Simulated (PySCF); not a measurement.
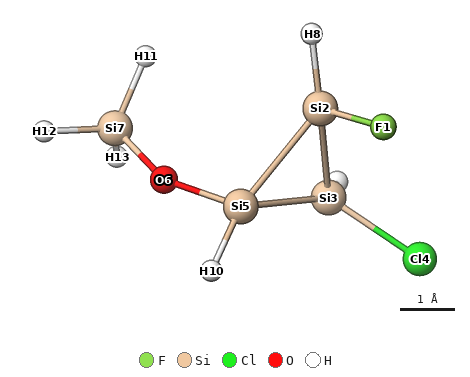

**Figure 1.** The structure as given in the input (ball-and-stick view, seen at a tilt; atoms are numbered from 1 in the order of the input).

# NMR shielding calculation, with input and output: Si₄H₆ClOF

System: Si₄H₆ClOF.
Method: GIAO PBE0/pcSseg-1 NMR shielding, non-relativistic, IEF-PCM tetrahydrofuran (PySCF 2.14.0).

The geometry comes from this level: GFN2-xTB. Figures and captions count atoms from 1; the log counts them from 0 in places.

The input:
```
{"job": {"xc": "PBE0", "basis": "pcSseg-1", "solvent": "tetrahydrofuran", "kind": "nmr", "pop": false}, "charge": 0, "multiplicity": 1}
F     -2.911037    -1.555463     0.708822
Si    -1.584007    -1.144400    -0.163542
Si    -1.500453     1.294749    -0.230237
Cl    -3.238268     2.085146     0.581292
Si    -0.125565     0.025428     1.278752
O      1.391677    -0.019010     0.639401
Si     2.438393    -0.146741    -0.573745
H     -1.473168    -2.462730    -0.824387
H     -1.449889     2.120268    -1.461943
H      0.310368     0.341232     2.662734
H      1.878842    -1.070969    -1.563147
H      3.664054    -0.656929     0.030475
H      2.594667     1.189906    -1.144527
```

The first line tells a small driver script what to run in PySCF; the rest is the geometry in Å.

Launch command:
```bash
OMP_NUM_THREADS=1 python <driver script> task.json out
```

The program's output:
```
coarse grid: 14016 points
cycle   1  E = -1795.8442964015  dE =  6.337e-01  |g| = 9.552e-01  |ddm| = 3.744e+00
cycle   2  E = -1795.4789722684  dE =  3.653e-01  |g| = 1.685e+00  |ddm| = 2.514e+00
cycle   3  E = -1796.0039060414  dE = -5.249e-01  |g| = 1.214e-01  |ddm| = 1.857e+00
cycle   4  E = -1796.0059085372  dE = -2.002e-03  |g| = 8.281e-02  |ddm| = 2.285e-01
cycle   5  E = -1796.0070392672  dE = -1.131e-03  |g| = 1.484e-02  |ddm| = 7.926e-02
cycle   6  E = -1796.0070757742  dE = -3.651e-05  |g| = 3.549e-03  |ddm| = 1.737e-02
cycle   7  E = -1796.0070779462  dE = -2.172e-06  |g| = 7.389e-04  |ddm| = 4.627e-03
final grid: 114496 points
cycle   8  E = -1796.0587848813  dE = -1.576e-05  |g| = 7.384e-03  |ddm| = 1.382e-02
cycle   9  E = -1796.0587718437  dE =  1.304e-05  |g| = 1.110e-02  |ddm| = 1.493e-02
cycle  10  E = -1796.0587928390  dE = -2.100e-05  |g| = 9.386e-04  |ddm| = 1.007e-02
cycle  11  E = -1796.0587929727  dE = -1.337e-07  |g| = 1.555e-04  |ddm| = 9.851e-04
cycle  12  E = -1796.0587929786  dE = -5.871e-09  |g| = 2.978e-05  |ddm| = 2.330e-04
cycle  13  E = -1796.0587929788  dE = -1.905e-10  |g| = 8.880e-06  |ddm| = 5.208e-05
```

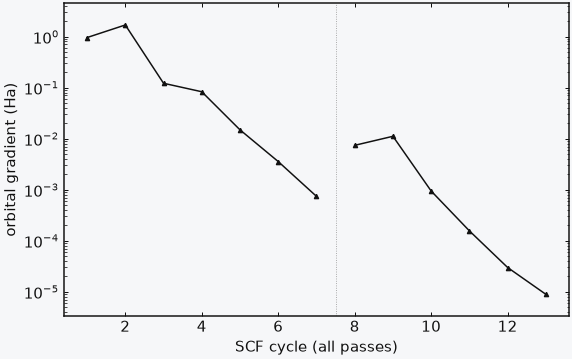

**Figure 2.** Convergence of the self-consistent field: orbital gradient against the SCF cycle. The dotted line marks the change from a coarse to the final integration grid. The first 7 cycles use a coarse grid, the final grid takes over at cycle 8, and the field converges after 13 cycles in all.

```
converged SCF energy = -1796.0587929788

GIAO shielding tensors (ppm)
atom      isotropic    diamagn.    paramagn.     s11        s22        s33       span
  0 F      436.487     465.238     -28.751    344.196    477.143    488.123    143.927
  1 Si     327.814     875.052    -547.239    152.998    347.713    482.730    329.732
  2 Si     359.909     876.941    -517.032    213.277    411.831    454.620    241.343
  3 Cl    1026.446    1147.937    -121.491    956.679   1024.539   1098.121    141.442
  4 Si     373.027     876.619    -503.591    251.977    394.329    472.776    220.799
  5 O      336.061     399.070     -63.009    223.025    384.895    400.262    177.236
  6 Si     388.645     879.607    -490.963    347.822    354.720    463.393    115.570
  7 H       24.149      28.568      -4.419     20.580     23.367     28.501      7.921
  8 H       24.470      28.810      -4.341     20.330     23.449     29.630      9.300
  9 H       24.640      27.747      -3.107     20.733     24.092     29.095      8.362
 10 H       27.002      30.048      -3.046     23.413     26.263     31.331      7.917
 11 H       26.694      28.394      -1.700     23.236     24.871     31.975      8.739
 12 H       26.877      29.523      -2.646     23.588     25.583     31.462      7.874
```

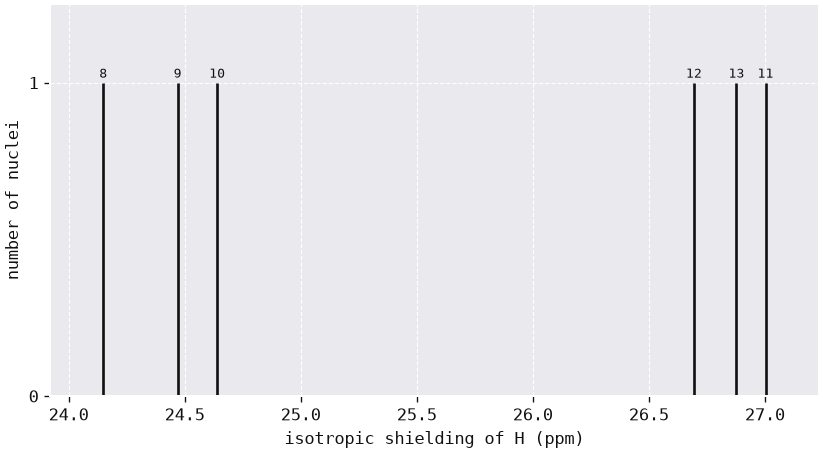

**Figure 3.** Isotropic shieldings of the hydrogen nuclei in this fixed geometry, labelled by atom number; shielding grows to the right, so chemical shift grows to the left. The least shielded is H8 (24.1 ppm), the most shielded H11 (27.0 ppm).

Key numbers:

```json
{"quantity": "outcome", "value": "converged"}
{"quantity": "total energy", "value": "−1796.058793 hartree"}
{"quantity": "HOMO", "value": "−6.96 eV"}
{"quantity": "LUMO", "value": "−2.60 eV"}
{"quantity": "dipole moment", "value": "4.19 D"}
{"quantity": "isotropic shielding, F", "value": "436.5 ppm"}
{"quantity": "isotropic shielding, Si", "value": "327.8 to 388.6 ppm"}
{"quantity": "isotropic shielding, Cl", "value": "1026.4 ppm"}
{"quantity": "isotropic shielding, O", "value": "336.1 ppm"}
{"quantity": "isotropic shielding, H", "value": "24.1 to 27.0 ppm"}
{"quantity": "hardware", "value": "1 CPU thread, shared host"}
{"quantity": "wall time", "value": "20 s"}
{"quantity": "peak memory", "value": "0.97 GiB"}
```

Hardware: one thread of Arm Neoverse V2. The machine was shared with other jobs.
